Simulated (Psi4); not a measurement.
# BHLYP/def2-TZVPPD (core potential) run of TlF (SMILES [F][Tl])

What is the vertical singlet–triplet gap of TlF at BHLYP/def2-TZVPPD (core potential)? 

The calculation is run with Psi4 1.11.

1 further run of the same task is left out (it didn't finish).

### Step 1. The structure to begin with

TlF has 2 atoms, charge 0, and is taken as a singlet. As SMILES, `[F][Tl]`. Geometry: the measured bond length.

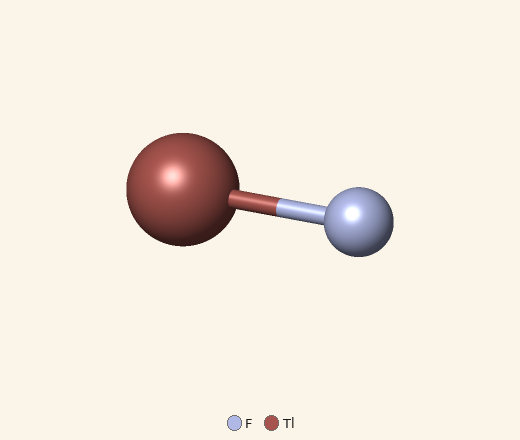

Viewed from a chosen angle; fluorine light blue, thallium brown.

### Step 2. Energy and forces at BHLYP/def2-TZVPPD (core potential)

The input, ftl.json:

```json
{
 "schema_name": "qcschema_input",
 "schema_version": 1,
 "molecule": {
  "schema_name": "qcschema_molecule",
  "schema_version": 2,
  "symbols": ["F", "Tl"],
  "geometry": [0.0, 0.0, 0.0, 0.0, 0.0, 3.93901694],
  "molecular_charge": 0,
  "molecular_multiplicity": 1,
  "fix_symmetry": "c1"
 },
 "driver": "gradient",
 "model": {
  "method": "bhhlyp",
  "basis": "def2-TZVPPD"
 },
 "keywords": {
  "puream": true,
  "e_convergence": 1e-09,
  "d_convergence": 1e-08,
  "scf_type": "pk",
  "dft_radial_points": 99,
  "dft_spherical_points": 590
 }
}
```

The run is started by

```
$ psi4 --qcschema ftl.json -n 1 --memory 1600MB
```

stdout:

```text
[...]
                   'protocols': {'error_correction': {'default_policy': True, 'policies': None},
                                 'native_files': 'none',
[...]
    !!!  WARNING: ECP capability is in beta. Please check occupations closely.  !!!
[...]
  Running in c1 symmetry.
[...]
  Nuclear repulsion =   47.981514900517290
[...]
  Multiplicity = 1
[...]
  Nalpha       = 15
  Nbeta        = 15
[...]
    Number of basis functions: 96
[...]
   @RKS iter   1:  -272.11601481469802   -1.13712e+00   7.07286e-03 DIIS/ADIIS
[...]
   @RKS iter  12:  -272.29666679606038   -2.67164e-12   9.12609e-10 DIIS
[...]
    Orbital Energies [Eh]
    ---------------------
    Doubly Occupied:
       1A    -25.180157     2A     -5.266071     3A     -3.185454
       4A     -3.185454     5A     -3.176636     6A     -1.197249
       7A     -0.736234     8A     -0.736234     9A     -0.728741
      10A     -0.728741    11A     -0.727993    12A     -0.472928
      13A     -0.398132    14A     -0.398132    15A     -0.335749
[...]
  @RKS Final Energy:  -272.29666679606038
   => Energetics <=
    Nuclear Repulsion Energy =             47.9815149005172898
    One-Electron Energy =                -538.1834082084287729
    Two-Electron Energy =                 231.2015195225617106
    DFT Exchange-Correlation Energy =     -13.2962930107105830
    Empirical Dispersion Energy =           0.0000000000000000
    VV10 Nonlocal Energy =                  0.0000000000000000
    Total Energy =                       -272.2966667960603786
[...]
 Multipole Moments:
 ------------------------------------------------------------------------------------
     Multipole            Electronic (a.u.)      Nuclear  (a.u.)        Total (a.u.)
 ------------------------------------------------------------------------------------
 L = 1.  Multiply by 2.5417464519 to convert [e a0] to [Debye]
 Dipole X            :          0.0000000            0.0000000            0.0000000
 Dipole Y            :          0.0000000            0.0000000            0.0000000
 Dipole Z            :         27.1194869          -25.4273878            1.6920991
 Magnitude           :                                                    1.6920991
[...]
  -Total Gradient:
     Atom            X                  Y                   Z
    ------   -----------------  -----------------  -----------------
       1       -0.000000000004     0.000000000001     0.003638691581
       2        0.000000000004    -0.000000000001    -0.003631306718
[...]
```

The result, in JSON:

```text
{
 "driver": "gradient",
 "model": {
  "method": "bhhlyp",
  "basis": "def2-TZVPPD"
 },
 "success": true,
 "return_result": [-3.7228001233660545e-12, 1.1872177746170737e-12, 0.0036386915812216744, 3.760167494519688e-12, -1.1883509378186035e-12, -0.0036313067180694936],
 "properties": {
  "calcinfo_nbasis": 96,
  "calcinfo_nmo": 96,
  "calcinfo_nalpha": 15,
  "calcinfo_nbeta": 15,
  "calcinfo_natom": 2,
  "nuclear_repulsion_energy": 47.98151490051729,
  "return_energy": -272.2966667960604,
  "return_gradient": [-3.7228001233660545e-12, 1.1872177746170737e-12, 0.0036386915812216744, 3.760167494519688e-12, -1.1883509378186035e-12, -0.0036313067180694936],
  "scf_one_electron_energy": -538.1834082084288,
  "scf_two_electron_energy": 231.2015195225617,
  "scf_xc_energy": -13.296293010710583,
  "scf_dipole_moment": [4.1138633882266163e-10, 1.1056519134107454e-10, 1.6920991215690222],
  "scf_total_energy": -272.2966667960604,
  "scf_total_gradient": [-3.7228001233660545e-12, 1.1872177746170737e-12, 0.0036386915812216744, 3.760167494519688e-12, -1.1883509378186035e-12, -0.0036313067180694936],
  "scf_iterations": 12
 }
}
```

It took 23 s on 1 thread of Intel Xeon Platinum 8375C at 2.90GHz (Ice Lake), shared host; peak memory 0.64 GiB.

### Step 3. The triplet, same level

The input, ftl.in:

```
memory 1600 MB

molecule {
  0 3
  F
  Tl 1 2.084438
  units angstrom
  symmetry c1
}

set globals {
  reference            uks
  puream               true
  e_convergence        1e-09
  d_convergence        1e-08
  scf_type             pk
  dft_radial_points    99
  dft_spherical_points 590
  maxiter              200
}

result, w = gradient('bhhlyp/def2-TZVPPD', return_wfn=True)
oeprop(w, 'DIPOLE', 'MULLIKEN_CHARGES', 'LOWDIN_CHARGES')
print_variables()
```

The run is started by

```
$ psi4 -n 1 ftl.in ftl.out
```

ftl.out:

```text
[...]
    !!!  WARNING: ECP capability is in beta. Please check occupations closely.  !!!
[...]
  Running in c1 symmetry.
[...]
  Nuclear repulsion =   47.981514833557071
[...]
  Multiplicity = 3
[...]
  Nalpha       = 16
  Nbeta        = 14
[...]
    Number of basis functions: 96
[...]
   @UKS iter   1:  -271.97471224098808   -9.86126e-01   6.20251e-03 DIIS/ADIIS
[...]
   @UKS iter  14:  -272.13067414117779   -3.01270e-12   3.79565e-09 DIIS
[...]
   @S^2 Observed:                2.019343327E+00
[...]
    Orbital Energies [Eh]
    ---------------------
    Alpha Occupied:
       1A    -25.318348     2A     -5.298366     3A     -3.217139
       4A     -3.216174     5A     -3.208757     6A     -1.331363
       7A     -0.777859     8A     -0.768602     9A     -0.760031
      10A     -0.758559    11A     -0.757352    12A     -0.585411
      13A     -0.514918    14A     -0.511971    15A     -0.422926
      16A     -0.165398
    Alpha Virtual:
      17A     -0.054029    18A     -0.003785    19A      0.018105
      20A      0.063297    21A      0.066180    22A      0.068279
      23A      0.070635    24A      0.074917    25A      0.089704
[...]
  @UKS Final Energy:  -272.13067414117779
   => Energetics <=
    Nuclear Repulsion Energy =             47.9815148335570711
    One-Electron Energy =                -536.4961514590899014
    Two-Electron Energy =                 229.6245487959154445
    DFT Exchange-Correlation Energy =     -13.2405863115604276
    Empirical Dispersion Energy =           0.0000000000000000
    VV10 Nonlocal Energy =                  0.0000000000000000
    Total Energy =                       -272.1306741411778489
[...]
  -Total Gradient:
     Atom            X                  Y                   Z
    ------   -----------------  -----------------  -----------------
       1        0.000000009414    -0.000000005671     0.002506266525
       2       -0.000000009411     0.000000005670    -0.002499702808
[...]
 Multipole Moments:
 ------------------------------------------------------------------------------------
     Multipole            Electronic (a.u.)      Nuclear  (a.u.)        Total (a.u.)
 ------------------------------------------------------------------------------------
 L = 1.  Multiply by 2.5417464519 to convert [e a0] to [Debye]
 Dipole X            :         -0.0000001            0.0000000           -0.0000001
 Dipole Y            :          0.0000001            0.0000000            0.0000001
 Dipole Z            :         26.3152879          -25.4273878            0.8879001
 Magnitude           :                                                    0.8879001
[...]
  Mulliken Charges: (a.u.)
   Center  Symbol    Alpha    Beta     Spin     Total
       1     F     4.87617  4.45530  0.42087 -0.33147
       2    TL    11.12383  9.54470  1.57913  0.33147
   Total alpha = 16.00000, Total beta = 14.00000, Total charge =  0.00000
  Lowdin Charges: (a.u.)
   Center  Symbol    Alpha    Beta     Spin     Total
       1     F     5.06498  4.52001  0.54497 -0.58499
       2    TL    10.93502  9.47999  1.45503  0.58499
  Total alpha = 16.00000, Total beta = 14.00000, Total charge = -0.00000
[...]
```

Run time: 27 s. Hardware: 1 thread of Intel Xeon Platinum 8375C at 2.90GHz (Ice Lake), shared host; peak memory 0.64 GiB.

### Step 4. Summary of results

At BHLYP/def2-TZVPPD (core potential):

```
                                        quantity          value
                           singlet: total energy  -272.29667 Eh
                          singlet: dipole moment         4.30 D
                            singlet: HOMO energy       -9.14 eV
                            singlet: LUMO energy       -1.05 eV
                          singlet: HOMO–LUMO gap        8.08 eV
               singlet: largest force on an atom     0.187 eV/Å
                           triplet: total energy  -272.13067 Eh
                          triplet: dipole moment         2.26 D
     triplet: HOMO energy (highest over α and β)       -4.50 eV
                                   triplet: ⟨S²⟩          2.019
               triplet: largest force on an atom     0.129 eV/Å
vertical energy of the triplet above the singlet       4.517 eV
```

At this shape the triplet lies 4.52 eV (436 kJ/mol) above the singlet.
